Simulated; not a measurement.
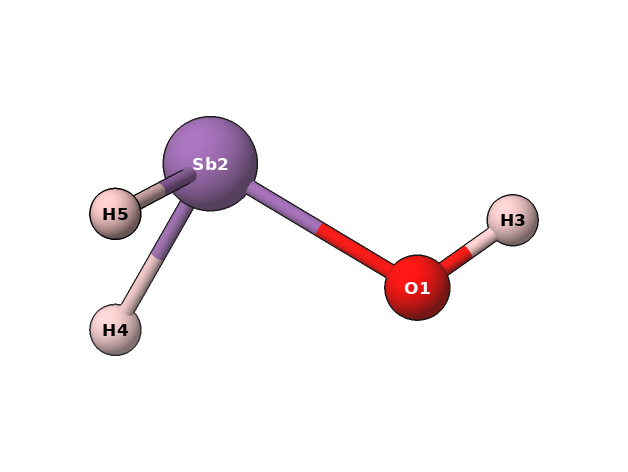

The atoms are numbered. Computed geometry: PBE0-D4/def2-TZVP optimisation.

What are the angles Sb2–O1–H3, O1–Sb2–H4, H4–Sb2–H5?

| angle | degrees |
| --- | --- |
| Sb2–O1–H3 | 109.6 |
| O1–Sb2–H4 | 94.3 |
| H4–Sb2–H5 | 90.6 |

Time and hardware: the PBE0-D4/def2-TZVP relaxation behind this (5 atoms in its input) needed 8.5 s (wall time) on 2 threads of Arm Neoverse V1. The host was shared with other jobs. The program was a development build.
